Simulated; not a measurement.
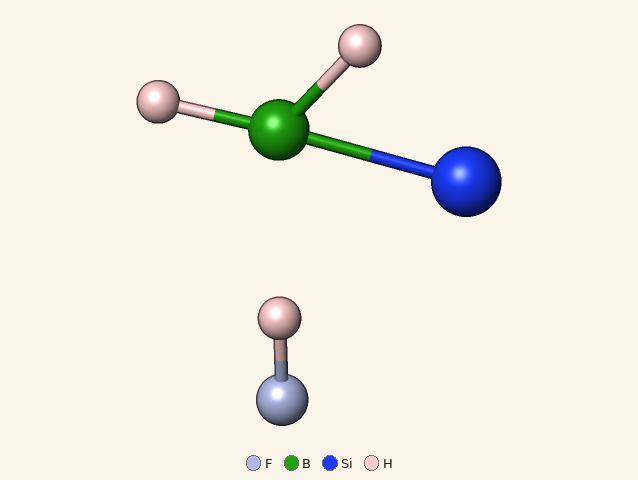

A ball-and-stick model of a molecule.

Charge 0, doublet. The geometry was computed by an optimisation with PBE0-D4/def2-TZVP. No frequency run is at hand to confirm it as a minimum.

Give the formula.

BFH3Si, 6 atoms: 1 boron, 1 fluorine, 3 hydrogen and 1 silicon. Judged by distances it falls into 2 fragments: HF, BH2Si.

How many sets of symmetry-equivalent atoms are there?

6: 1 F, 1 B, 1 Si, 1 H, 1 H, 1 H.

What is the point group of this geometry?

Cs.

How many bonds of each kind are drawn?

2 B–H, 1 B–Si, 1 F–H. Sticks follow a distance rule.

Time and hardware: the PBE0-D4/def2-TZVP run behind this (6 atoms in its input) needed 54 s of wall time on 2 threads of Arm Neoverse V1. The host was shared, and the program was a development build.
